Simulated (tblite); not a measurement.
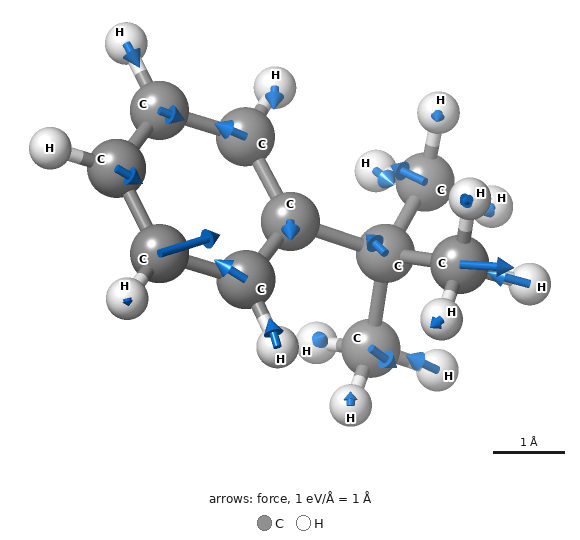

Starting geometry of C₁₀H₁₄ with the computed forces as blue arrows. Style: ball-and-stick. Shown at a tilt.

Level of theory: GFN2-xTB geometry optimisation, gas phase in tblite 0.8.0. 

**Is this structure relaxed? If not, where do the atoms go?**

It isn't relaxed: the largest force vector, on a C atom, is 1.12 eV/Å. The final displacements follow the starting forces only in part (cosine between the two patterns 0.43). The atom that moves furthest after the best rigid fit is an H atom (0.062 Å). Largest moves by element: H 0.062 Å, C 0.053 Å. Among the contacts that change: C–C 1.407 → 1.382 Å, C–C 1.546 → 1.521 Å, C–H 1.108 → 1.088 Å, C–H 1.088 → 1.078 Å. Among the angles between lasting bonds that change: H–C–H 107.0° → 109.2°, C–C–H 111.6° → 109.5°. Over 24 geometry steps the energy falls by 0.107 eV.
